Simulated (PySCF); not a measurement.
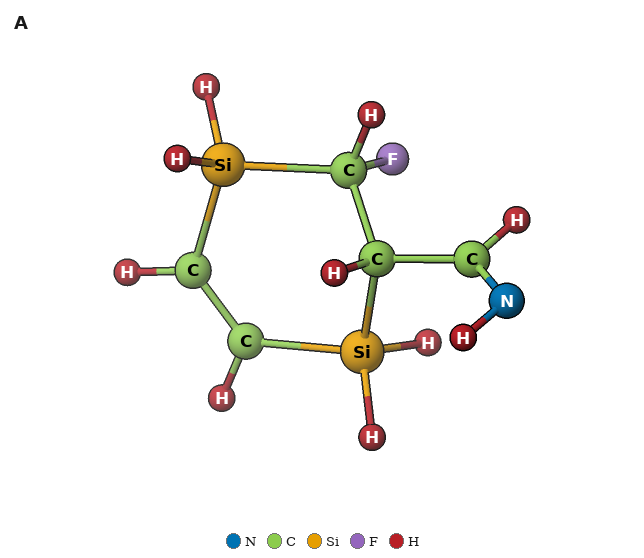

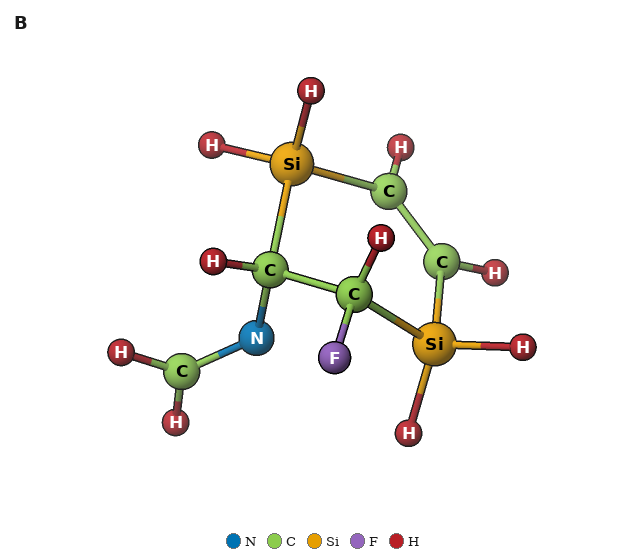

2 stationary structures of one formula. Geometries: GFN2-xTB. Electronic energies: PBE0/pcSseg-1 (PySCF 2.14.0), without zero-point energy. No frequency run is at hand to confirm each as a minimum. Each is one conformer, not always the lowest.

> Are they conformers, stereoisomers or constitutional isomers?

They are constitutional isomers of C5H10FNSi2: A `[H]/N=C\[C@@H]1[SiH2]C=C[SiH2][C@@H]1F`, B `C=N[C@@H]1[SiH2]C=C[SiH2][C@@H]1F`.

> Which structure is the most stable?

A is lowest; B lies 0.331 eV above it.

The geometry is semi-empirical. Around Si such bond lengths and angles can be off by a tenth of an ångström or more and by several degrees, and values that hang on the shape move with them.

Of two timed runs behind this (PBE0/pcSseg-1 NMR shielding; inputs of 19 atoms), the shorter needed 50 s of wall time and the longer 60 s, on one thread of Arm Neoverse V1. The hosts were shared with other jobs.
